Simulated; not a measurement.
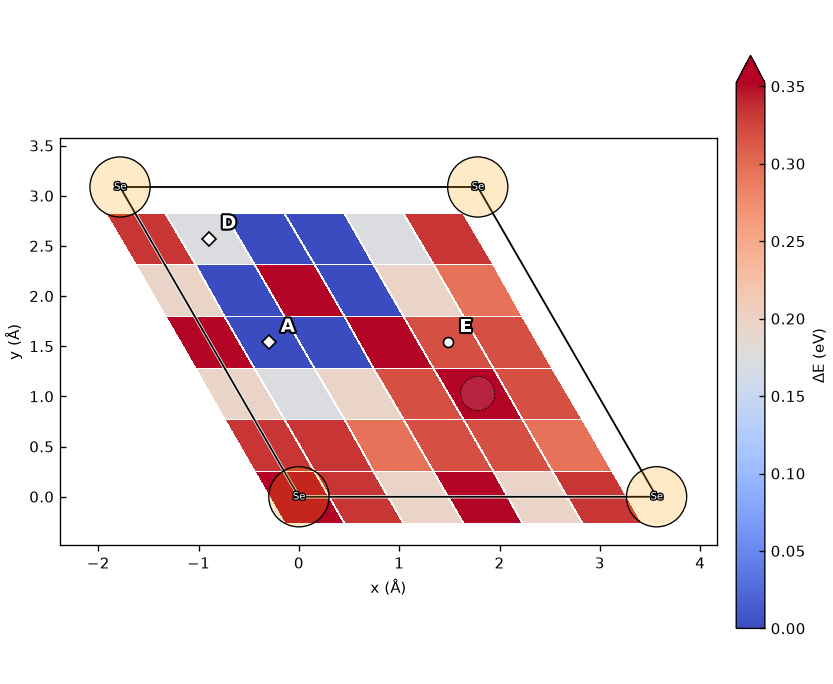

F on a two-dimensional sheet of PtSe₂ of the 1H type (3 atoms of substrate and one adsorbate in a 1 × 1 cell). 
- F is moved over the surface cell; relaxed at each place: the height of the adsorbate's atoms and the top layer of the substrate; the origin of the map has the adsorbate above Se2.
- Places are given modulo a cell vector. The map is drawn in real space over the plane of the surface.
- The grid has 6 × 6 points; 10 points were computed and 26 follow by symmetry.
- Energies are in eV, from the lowest grid point.
- At some places the adsorbate sinks to or below the level of the top layer. With one adsorbate in each 1 × 1 cell, its nearest image is 3.6 Å away, so neighbouring adsorbates interact.
- These are results of an electronic-structure code, DFT PBE+D3(BJ), scalar-relativistic, plane waves, PAW, not measurements. Settings: cutoff 420 eV, k-mesh 9×9×1, gaussian smearing 0.1 eV, spin-polarised.

The picture shows one coloured cell a grid point, labelled circles for the atoms of the top layer and small ones for the second layer, the outline of one cell of the plane, one colour for all values above the top of the scale, lettered points.

Question: Is A the lowest point of the computed grid?

Answer: Yes. A, at (1/6, 3/6) of the cell vectors [nearest 1 Se at 1.84 Å], has the lowest energy of the grid.

Question: Rank the lettered points by energy, lowest first.

Answer: A (0.000 eV), D (0.172 eV), E (0.319 eV).

PAW datasets: the set soft_1.

Time and hardware: a run of the calculation behind this (4 atoms in its input) took 46 min of wall time on 2 threads of Arm Neoverse N1. The command was `dft run input.yaml --threads 2 --pin off --max-ram 6144MiB --backend cpu --events-out ev --progress --plain --runs-dir out`. The host was shared with other jobs. The program was a development build.
